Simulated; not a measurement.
Molecular dynamics of TaH$_{2}$Cl$_{2}$F$_{3}$ (part 1 of 3)

System: TaH$_{2}$Cl$_{2}$F$_{3}$.
Method: RKS r2SCAN/def2-SVP.

It belongs to a series of runs on one base structure; here: dynamics from the highest image of the converged band. Figures and captions count atoms from 1; the log counts them from 0 in places.

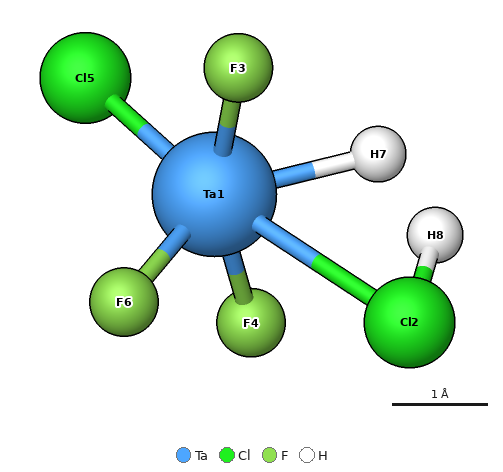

Fig. 1: The structure as given in the input (ball-and-stick view, seen at a tilt; atoms are numbered from 1 in the order of the input). Sticks mark near contacts. Bond lengths as drawn: Cl–H 1.35 Å, Cl–Ta 2.28 to 2.89 Å, F–Ta 1.87 to 1.88 Å and H–Ta 1.81 Å.

Input:
```yaml
crystal:
  periodic: [false, false, false]
  atoms:
    - { symbol: Ta, position_ang: [-0.225101, 0.382357, -0.109115] }
    - { symbol: Cl, position_ang: [2.584626, -0.224953, -0.427467] }
    - { symbol: F, position_ang: [0.316615, 0.801482, 1.641648] }
    - { symbol: F, position_ang: [-0.211359, 0.258607, -1.984921] }
    - { symbol: Cl, position_ang: [-2.347384, 1.188638, 0.079469] }
    - { symbol: F, position_ang: [-0.126, -1.466294, 0.154067] }
    - { symbol: H, position_ang: [0.895734, 1.755566, -0.477469] }
    - { symbol: H, position_ang: [2.079168, 1.023995, -0.542413] }
basis:
  gaussian: { orbitals: def2-SVP }
hamiltonian:
  xc: r2scan
md:
  timestep: 0.5
  n_steps: 200
  ensemble: nve
  temperature: 100.0
  initial_velocities: maxwell_boltzmann
  seed: 8752
```

Run as:
```bash
dft run input.yaml --threads 4 --pin off --max-ram 5120MiB --backend cpu --events-out ev --progress --plain --runs-dir out
```

Output:
```
Engine: dft, aarch64-unknown-linux-gnu
Functional definition: r2SCAN
  parameter k0 = 0.174
  parameter k1 = 0.065
  parameter a1 = 4.9479
  exchange = r2scan_x(k0 = k0, k1 = k1, a1 = a1)
  correlation = r2scan_c
1254 factors; their error is unknown
mean field evaluation 1: about -34763.3813 eV, gradient 5.8e1 eV
mean field evaluation 2: about -34693.3164 eV, gradient 2.1e2 eV
mean field evaluation 4: about -34768.9052 eV, gradient 8.9e0 eV
mean field evaluation 8: about -34769.1082 eV, gradient 1.2e-1 eV
mean field evaluation 16: about -34769.0322 eV, gradient 1.6e-3 eV
mean field -34769.03223123 eV, -1277.7383672013 hartree, gradient 2.9e-5 eV, S^2 0.000000; 0 other end points of the search recorded, 0 dependent functions left out
the calculation of the forces begins
reference -34769.03225323 eV, -1277.7383680098 hartree; 38, 38 occupied and 82, 82 virtual orbitals, 1254 factors
md step     0: t =     0.00 fs  T =   100.0 K  F+E_penalty+E_count = -34769.03223123 eV  E_kin = 0.077556 eV  conserved = -34768.95467523 eV  (31 SCF iters)
these checks for a lower state are left out or cut short: starts, cluster_reference, orbital_swaps, neighbouring_geometries, increment
1254 factors; their error is unknown
mean field -34769.03142853 eV, -1277.7383377026 hartree, gradient 2.5e-5 eV, S^2 0.000000; 0 other end points of the search recorded, 0 dependent functions left out
the calculation of the forces begins
reference -34769.03145054 eV, -1277.7383385114 hartree; 38, 38 occupied and 82, 82 virtual orbitals, 1254 factors
md step     1: t =     0.50 fs  T =    99.0 K  F+E_penalty+E_count = -34769.03142853 eV  E_kin = 0.076757 eV  conserved = -34768.95467120 eV  (34 SCF iters)
[... from here on the SCF iterations and repeated set-up lines of each step are left out, up to the last step ...]
md step     2: t =     1.00 fs  T =    96.1 K  F+E_penalty+E_count = -34769.02920611 eV  E_kin = 0.074550 eV  conserved = -34768.95465639 eV  (34 SCF iters)
md step     3: t =     1.50 fs  T =    91.8 K  F+E_penalty+E_count = -34769.02580505 eV  E_kin = 0.071173 eV  conserved = -34768.95463253 eV  (34 SCF iters)
md step     4: t =     2.00 fs  T =    86.4 K  F+E_penalty+E_count = -34769.02160828 eV  E_kin = 0.067005 eV  conserved = -34768.95460308 eV  (34 SCF iters)
md step     5: t =     2.50 fs  T =    80.6 K  F+E_penalty+E_count = -34769.01708227 eV  E_kin = 0.062509 eV  conserved = -34768.95457345 eV  (34 SCF iters)
md step     6: t =     3.00 fs  T =    75.0 K  F+E_penalty+E_count = -34769.01269383 eV  E_kin = 0.058145 eV  conserved = -34768.95454932 eV  (34 SCF iters)
md step     7: t =     3.50 fs  T =    70.0 K  F+E_penalty+E_count = -34769.00882272 eV  E_kin = 0.054288 eV  conserved = -34768.95453513 eV  (34 SCF iters)
md step     8: t =     4.00 fs  T =    66.0 K  F+E_penalty+E_count = -34769.00569292 eV  E_kin = 0.051160 eV  conserved = -34768.95453281 eV  (35 SCF iters)
md step     9: t =     4.50 fs  T =    62.9 K  F+E_penalty+E_count = -34769.00334268 eV  E_kin = 0.048801 eV  conserved = -34768.95454126 eV  (35 SCF iters)
md step    10: t =     5.00 fs  T =    60.7 K  F+E_penalty+E_count = -34769.00164116 eV  E_kin = 0.047084 eV  conserved = -34768.95455677 eV  (35 SCF iters)
md step    11: t =     5.50 fs  T =    59.0 K  F+E_penalty+E_count = -34769.00034470 eV  E_kin = 0.045770 eV  conserved = -34768.95457436 eV  (35 SCF iters)
md step    12: t =     6.00 fs  T =    57.5 K  F+E_penalty+E_count = -34768.99917317 eV  E_kin = 0.044584 eV  conserved = -34768.95458918 eV  (35 SCF iters)
md step    13: t =     6.50 fs  T =    55.8 K  F+E_penalty+E_count = -34768.99788426 eV  E_kin = 0.043286 eV  conserved = -34768.95459812 eV  (36 SCF iters)
md step    14: t =     7.00 fs  T =    53.8 K  F+E_penalty+E_count = -34768.99632546 eV  E_kin = 0.041726 eV  conserved = -34768.95459970 eV  (36 SCF iters)
md step    15: t =     7.50 fs  T =    51.4 K  F+E_penalty+E_count = -34768.99445775 eV  E_kin = 0.039863 eV  conserved = -34768.95459437 eV  (36 SCF iters)
md step    16: t =     8.00 fs  T =    48.7 K  F+E_penalty+E_count = -34768.99235025 eV  E_kin = 0.037766 eV  conserved = -34768.95458389 eV  (35 SCF iters)
md step    17: t =     8.50 fs  T =    45.9 K  F+E_penalty+E_count = -34768.99015465 eV  E_kin = 0.035584 eV  conserved = -34768.95457062 eV  (34 SCF iters)
md step    18: t =     9.00 fs  T =    43.2 K  F+E_penalty+E_count = -34768.98806928 eV  E_kin = 0.033512 eV  conserved = -34768.95455692 eV  (35 SCF iters)
md step    19: t =     9.50 fs  T =    40.9 K  F+E_penalty+E_count = -34768.98630218 eV  E_kin = 0.031757 eV  conserved = -34768.95454479 eV  (35 SCF iters)
md step    20: t =    10.00 fs  T =    39.3 K  F+E_penalty+E_count = -34768.98503939 eV  E_kin = 0.030504 eV  conserved = -34768.95453565 eV  (35 SCF iters)
md step    21: t =    10.50 fs  T =    38.5 K  F+E_penalty+E_count = -34768.98442185 eV  E_kin = 0.029891 eV  conserved = -34768.95453039 eV  (35 SCF iters)
md step    22: t =    11.00 fs  T =    38.7 K  F+E_penalty+E_count = -34768.98453128 eV  E_kin = 0.030002 eV  conserved = -34768.95452920 eV  (35 SCF iters)
md step    23: t =    11.50 fs  T =    39.8 K  F+E_penalty+E_count = -34768.98538488 eV  E_kin = 0.030853 eV  conserved = -34768.95453168 eV  (35 SCF iters)
md step    24: t =    12.00 fs  T =    41.8 K  F+E_penalty+E_count = -34768.98693808 eV  E_kin = 0.032400 eV  conserved = -34768.95453795 eV  (35 SCF iters)
md step    25: t =    12.50 fs  T =    44.5 K  F+E_penalty+E_count = -34768.98909018 eV  E_kin = 0.034543 eV  conserved = -34768.95454699 eV  (36 SCF iters)
md step    26: t =    13.00 fs  T =    47.9 K  F+E_penalty+E_count = -34768.99169705 eV  E_kin = 0.037139 eV  conserved = -34768.95455788 eV  (36 SCF iters)
md step    27: t =    13.50 fs  T =    51.6 K  F+E_penalty+E_count = -34768.99458545 eV  E_kin = 0.040016 eV  conserved = -34768.95456961 eV  (36 SCF iters)
md step    28: t =    14.00 fs  T =    55.4 K  F+E_penalty+E_count = -34768.99756952 eV  E_kin = 0.042988 eV  conserved = -34768.95458108 eV  (36 SCF iters)
md step    29: t =    14.50 fs  T =    59.2 K  F+E_penalty+E_count = -34769.00046850 eV  E_kin = 0.045877 eV  conserved = -34768.95459119 eV  (36 SCF iters)
md step    30: t =    15.00 fs  T =    62.6 K  F+E_penalty+E_count = -34769.00312407 eV  E_kin = 0.048525 eV  conserved = -34768.95459897 eV  (36 SCF iters)
md step    31: t =    15.50 fs  T =    65.5 K  F+E_penalty+E_count = -34769.00541578 eV  E_kin = 0.050812 eV  conserved = -34768.95460364 eV  (36 SCF iters)
md step    32: t =    16.00 fs  T =    67.9 K  F+E_penalty+E_count = -34769.00727263 eV  E_kin = 0.052668 eV  conserved = -34768.95460484 eV  (36 SCF iters)
md step    33: t =    16.50 fs  T =    69.7 K  F+E_penalty+E_count = -34769.00867827 eV  E_kin = 0.054076 eV  conserved = -34768.95460272 eV  (36 SCF iters)
md step    34: t =    17.00 fs  T =    71.0 K  F+E_penalty+E_count = -34769.00966822 eV  E_kin = 0.055070 eV  conserved = -34768.95459800 eV  (36 SCF iters)
md step    35: t =    17.50 fs  T =    71.9 K  F+E_penalty+E_count = -34769.01031809 eV  E_kin = 0.055726 eV  conserved = -34768.95459212 eV  (35 SCF iters)
md step    36: t =    18.00 fs  T =    72.4 K  F+E_penalty+E_count = -34769.01072277 eV  E_kin = 0.056136 eV  conserved = -34768.95458633 eV  (33 SCF iters)
md step    37: t =    18.50 fs  T =    72.7 K  F+E_penalty+E_count = -34769.01097239 eV  E_kin = 0.056390 eV  conserved = -34768.95458253 eV  (34 SCF iters)
md step    38: t =    19.00 fs  T =    72.9 K  F+E_penalty+E_count = -34769.01112602 eV  E_kin = 0.056544 eV  conserved = -34768.95458174 eV  (34 SCF iters)
md step    39: t =    19.50 fs  T =    73.0 K  F+E_penalty+E_count = -34769.01119380 eV  E_kin = 0.056609 eV  conserved = -34768.95458461 eV  (34 SCF iters)
md step    40: t =    20.00 fs  T =    72.9 K  F+E_penalty+E_count = -34769.01112927 eV  E_kin = 0.056539 eV  conserved = -34768.95459063 eV  (34 SCF iters)
md step    41: t =    20.50 fs  T =    72.5 K  F+E_penalty+E_count = -34769.01083778 eV  E_kin = 0.056239 eV  conserved = -34768.95459871 eV  (33 SCF iters)
md step    42: t =    21.00 fs  T =    71.7 K  F+E_penalty+E_count = -34769.01019707 eV  E_kin = 0.055591 eV  conserved = -34768.95460621 eV  (32 SCF iters)
md step    43: t =    21.50 fs  T =    70.2 K  F+E_penalty+E_count = -34769.00909058 eV  E_kin = 0.054479 eV  conserved = -34768.95461132 eV  (33 SCF iters)
md step    44: t =    22.00 fs  T =    68.1 K  F+E_penalty+E_count = -34769.00743974 eV  E_kin = 0.052828 eV  conserved = -34768.95461222 eV  (34 SCF iters)
md step    45: t =    22.50 fs  T =    65.3 K  F+E_penalty+E_count = -34769.00523196 eV  E_kin = 0.050624 eV  conserved = -34768.95460761 eV  (34 SCF iters)
md step    46: t =    23.00 fs  T =    61.8 K  F+E_penalty+E_count = -34769.00253746 eV  E_kin = 0.047939 eV  conserved = -34768.95459810 eV  (34 SCF iters)
md step    47: t =    23.50 fs  T =    57.9 K  F+E_penalty+E_count = -34768.99950737 eV  E_kin = 0.044923 eV  conserved = -34768.95458440 eV  (34 SCF iters)
md step    48: t =    24.00 fs  T =    53.9 K  F+E_penalty+E_count = -34768.99635901 eV  E_kin = 0.041791 eV  conserved = -34768.95456833 eV  (35 SCF iters)
md step    49: t =    24.50 fs  T =    50.0 K  F+E_penalty+E_count = -34768.99334713 eV  E_kin = 0.038795 eV  conserved = -34768.95455216 eV  (36 SCF iters)
md step    50: t =    25.00 fs  T =    46.7 K  F+E_penalty+E_count = -34768.99072815 eV  E_kin = 0.036190 eV  conserved = -34768.95453820 eV  (36 SCF iters)
md step    51: t =    25.50 fs  T =    44.1 K  F+E_penalty+E_count = -34768.98872363 eV  E_kin = 0.034195 eV  conserved = -34768.95452845 eV  (36 SCF iters)
md step    52: t =    26.00 fs  T =    42.5 K  F+E_penalty+E_count = -34768.98748883 eV  E_kin = 0.032965 eV  conserved = -34768.95452423 eV  (36 SCF iters)
md step    53: t =    26.50 fs  T =    42.0 K  F+E_penalty+E_count = -34768.98709109 eV  E_kin = 0.032565 eV  conserved = -34768.95452611 eV  (36 SCF iters)
md step    54: t =    27.00 fs  T =    42.5 K  F+E_penalty+E_count = -34768.98750104 eV  E_kin = 0.032967 eV  conserved = -34768.95453377 eV  (36 SCF iters)
md step    55: t =    27.50 fs  T =    43.9 K  F+E_penalty+E_count = -34768.98859720 eV  E_kin = 0.034051 eV  conserved = -34768.95454614 eV  (35 SCF iters)
md step    56: t =    28.00 fs  T =    45.9 K  F+E_penalty+E_count = -34768.99018285 eV  E_kin = 0.035621 eV  conserved = -34768.95456157 eV  (35 SCF iters)
md step    57: t =    28.50 fs  T =    48.3 K  F+E_penalty+E_count = -34768.99201234 eV  E_kin = 0.037434 eV  conserved = -34768.95457804 eV  (34 SCF iters)
md step    58: t =    29.00 fs  T =    50.6 K  F+E_penalty+E_count = -34768.99382318 eV  E_kin = 0.039230 eV  conserved = -34768.95459349 eV  (35 SCF iters)
md step    59: t =    29.50 fs  T =    52.6 K  F+E_penalty+E_count = -34768.99536951 eV  E_kin = 0.040764 eV  conserved = -34768.95460593 eV  (35 SCF iters)
md step    60: t =    30.00 fs  T =    53.9 K  F+E_penalty+E_count = -34768.99645326 eV  E_kin = 0.041839 eV  conserved = -34768.95461378 eV  (34 SCF iters)
md step    61: t =    30.50 fs  T =    54.6 K  F+E_penalty+E_count = -34768.99694880 eV  E_kin = 0.042333 eV  conserved = -34768.95461583 eV  (34 SCF iters)
md step    62: t =    31.00 fs  T =    54.4 K  F+E_penalty+E_count = -34768.99681925 eV  E_kin = 0.042207 eV  conserved = -34768.95461245 eV  (33 SCF iters)
md step    63: t =    31.50 fs  T =    53.5 K  F+E_penalty+E_count = -34768.99611839 eV  E_kin = 0.041515 eV  conserved = -34768.95460386 eV  (34 SCF iters)
md step    64: t =    32.00 fs  T =    52.1 K  F+E_penalty+E_count = -34768.99498274 eV  E_kin = 0.040391 eV  conserved = -34768.95459143 eV  (34 SCF iters)
md step    65: t =    32.50 fs  T =    50.3 K  F+E_penalty+E_count = -34768.99360941 eV  E_kin = 0.039032 eV  conserved = -34768.95457696 eV  (34 SCF iters)
md step    66: t =    33.00 fs  T =    48.6 K  F+E_penalty+E_count = -34768.99222537 eV  E_kin = 0.037662 eV  conserved = -34768.95456310 eV  (35 SCF iters)
md step    67: t =    33.50 fs  T =    47.1 K  F+E_penalty+E_count = -34768.99104965 eV  E_kin = 0.036498 eV  conserved = -34768.95455201 eV  (35 SCF iters)
md step    68: t =    34.00 fs  T =    46.0 K  F+E_penalty+E_count = -34768.99025793 eV  E_kin = 0.035712 eV  conserved = -34768.95454548 eV  (35 SCF iters)
md step    69: t =    34.50 fs  T =    45.7 K  F+E_penalty+E_count = -34768.98995371 eV  E_kin = 0.035409 eV  conserved = -34768.95454452 eV  (35 SCF iters)
md step    70: t =    35.00 fs  T =    45.9 K  F+E_penalty+E_count = -34768.99015234 eV  E_kin = 0.035603 eV  conserved = -34768.95454913 eV  (35 SCF iters)
md step    71: t =    35.50 fs  T =    46.7 K  F+E_penalty+E_count = -34768.99078082 eV  E_kin = 0.036222 eV  conserved = -34768.95455835 eV  (35 SCF iters)
md step    72: t =    36.00 fs  T =    47.9 K  F+E_penalty+E_count = -34768.99169295 eV  E_kin = 0.037122 eV  conserved = -34768.95457046 eV  (35 SCF iters)
md step    73: t =    36.50 fs  T =    49.1 K  F+E_penalty+E_count = -34768.99269650 eV  E_kin = 0.038113 eV  conserved = -34768.95458367 eV  (35 SCF iters)
md step    74: t =    37.00 fs  T =    50.3 K  F+E_penalty+E_count = -34768.99358503 eV  E_kin = 0.038990 eV  conserved = -34768.95459532 eV  (34 SCF iters)
md step    75: t =    37.50 fs  T =    51.0 K  F+E_penalty+E_count = -34768.99417247 eV  E_kin = 0.039568 eV  conserved = -34768.95460399 eV  (33 SCF iters)
md step    76: t =    38.00 fs  T =    51.2 K  F+E_penalty+E_count = -34768.99431940 eV  E_kin = 0.039711 eV  conserved = -34768.95460855 eV  (34 SCF iters)
md step    77: t =    38.50 fs  T =    50.7 K  F+E_penalty+E_count = -34768.99395180 eV  E_kin = 0.039343 eV  conserved = -34768.95460851 eV  (33 SCF iters)
md step    78: t =    39.00 fs  T =    49.6 K  F+E_penalty+E_count = -34768.99306911 eV  E_kin = 0.038465 eV  conserved = -34768.95460401 eV  (34 SCF iters)
md step    79: t =    39.50 fs  T =    47.9 K  F+E_penalty+E_count = -34768.99174208 eV  E_kin = 0.037146 eV  conserved = -34768.95459567 eV  (34 SCF iters)
md step    80: t =    40.00 fs  T =    45.8 K  F+E_penalty+E_count = -34768.99010233 eV  E_kin = 0.035517 eV  conserved = -34768.95458510 eV  (32 SCF iters)
md step    81: t =    40.50 fs  T =    43.5 K  F+E_penalty+E_count = -34768.98832252 eV  E_kin = 0.033750 eV  conserved = -34768.95457299 eV  (33 SCF iters)
md step    82: t =    41.00 fs  T =    41.3 K  F+E_penalty+E_count = -34768.98659599 eV  E_kin = 0.032035 eV  conserved = -34768.95456121 eV  (34 SCF iters)
md step    83: t =    41.50 fs  T =    39.4 K  F+E_penalty+E_count = -34768.98511041 eV  E_kin = 0.030559 eV  conserved = -34768.95455128 eV  (34 SCF iters)
md step    84: t =    42.00 fs  T =    38.0 K  F+E_penalty+E_count = -34768.98402362 eV  E_kin = 0.029479 eV  conserved = -34768.95454452 eV  (34 SCF iters)
md step    85: t =    42.50 fs  T =    37.3 K  F+E_penalty+E_count = -34768.98344253 eV  E_kin = 0.028901 eV  conserved = -34768.95454193 eV  (34 SCF iters)
md step    86: t =    43.00 fs  T =    37.2 K  F+E_penalty+E_count = -34768.98340798 eV  E_kin = 0.028864 eV  conserved = -34768.95454390 eV  (35 SCF iters)
md step    87: t =    43.50 fs  T =    37.8 K  F+E_penalty+E_count = -34768.98388880 eV  E_kin = 0.029339 eV  conserved = -34768.95455015 eV  (35 SCF iters)
md step    88: t =    44.00 fs  T =    39.0 K  F+E_penalty+E_count = -34768.98478653 eV  E_kin = 0.030227 eV  conserved = -34768.95455969 eV  (35 SCF iters)
md step    89: t =    44.50 fs  T =    40.5 K  F+E_penalty+E_count = -34768.98595145 eV  E_kin = 0.031381 eV  conserved = -34768.95457090 eV  (35 SCF iters)
md step    90: t =    45.00 fs  T =    42.1 K  F+E_penalty+E_count = -34768.98720862 eV  E_kin = 0.032627 eV  conserved = -34768.95458174 eV  (35 SCF iters)
md step    91: t =    45.50 fs  T =    43.6 K  F+E_penalty+E_count = -34768.98838985 eV  E_kin = 0.033800 eV  conserved = -34768.95459008 eV  (35 SCF iters)
md step    92: t =    46.00 fs  T =    44.8 K  F+E_penalty+E_count = -34768.98936645 eV  E_kin = 0.034772 eV  conserved = -34768.95459429 eV  (35 SCF iters)
md step    93: t =    46.50 fs  T =    45.7 K  F+E_penalty+E_count = -34768.99007494 eV  E_kin = 0.035481 eV  conserved = -34768.95459352 eV  (35 SCF iters)
md step    94: t =    47.00 fs  T =    46.3 K  F+E_penalty+E_count = -34768.99052980 eV  E_kin = 0.035942 eV  conserved = -34768.95458807 eV  (36 SCF iters)
md step    95: t =    47.50 fs  T =    46.7 K  F+E_penalty+E_count = -34768.99081832 eV  E_kin = 0.036239 eV  conserved = -34768.95457939 eV  (36 SCF iters)
md step    96: t =    48.00 fs  T =    47.1 K  F+E_penalty+E_count = -34768.99107768 eV  E_kin = 0.036508 eV  conserved = -34768.95456999 eV  (36 SCF iters)
md step    97: t =    48.50 fs  T =    47.6 K  F+E_penalty+E_count = -34768.99145766 eV  E_kin = 0.036896 eV  conserved = -34768.95456215 eV  (32 SCF iters)
md step    98: t =    49.00 fs  T =    48.4 K  F+E_penalty+E_count = -34768.99208086 eV  E_kin = 0.037523 eV  conserved = -34768.95455826 eV  (35 SCF iters)
md step    99: t =    49.50 fs  T =    49.6 K  F+E_penalty+E_count = -34768.99300749 eV  E_kin = 0.038448 eV  conserved = -34768.95455951 eV  (35 SCF iters)
md step   100: t =    50.00 fs  T =    51.1 K  F+E_penalty+E_count = -34768.99421648 eV  E_kin = 0.039651 eV  conserved = -34768.95456549 eV  (35 SCF iters)
md step   101: t =    50.50 fs  T =    52.9 K  F+E_penalty+E_count = -34768.99560794 eV  E_kin = 0.041032 eV  conserved = -34768.95457547 eV  (35 SCF iters)
md step   102: t =    51.00 fs  T =    54.7 K  F+E_penalty+E_count = -34768.99702159 eV  E_kin = 0.042435 eV  conserved = -34768.95458705 eV  (35 SCF iters)
md step   103: t =    51.50 fs  T =    56.3 K  F+E_penalty+E_count = -34768.99827008 eV  E_kin = 0.043672 eV  conserved = -34768.95459795 eV  (35 SCF iters)
md step   104: t =    52.00 fs  T =    57.5 K  F+E_penalty+E_count = -34768.99917422 eV  E_kin = 0.044568 eV  conserved = -34768.95460627 eV  (35 SCF iters)
md step   105: t =    52.50 fs  T =    58.0 K  F+E_penalty+E_count = -34768.99959341 eV  E_kin = 0.044983 eV  conserved = -34768.95461082 eV  (35 SCF iters)
md step   106: t =    53.00 fs  T =    57.8 K  F+E_penalty+E_count = -34768.99944555 eV  E_kin = 0.044834 eV  conserved = -34768.95461110 eV  (35 SCF iters)
```

Cost: the r2SCAN/def2-SVP dynamics run behind this (8 atoms in its input) took 14 min of wall time on 4 threads of Arm Neoverse V1, with a peak memory of 0.23 GiB. The host was shared with other jobs. The program was a development build.
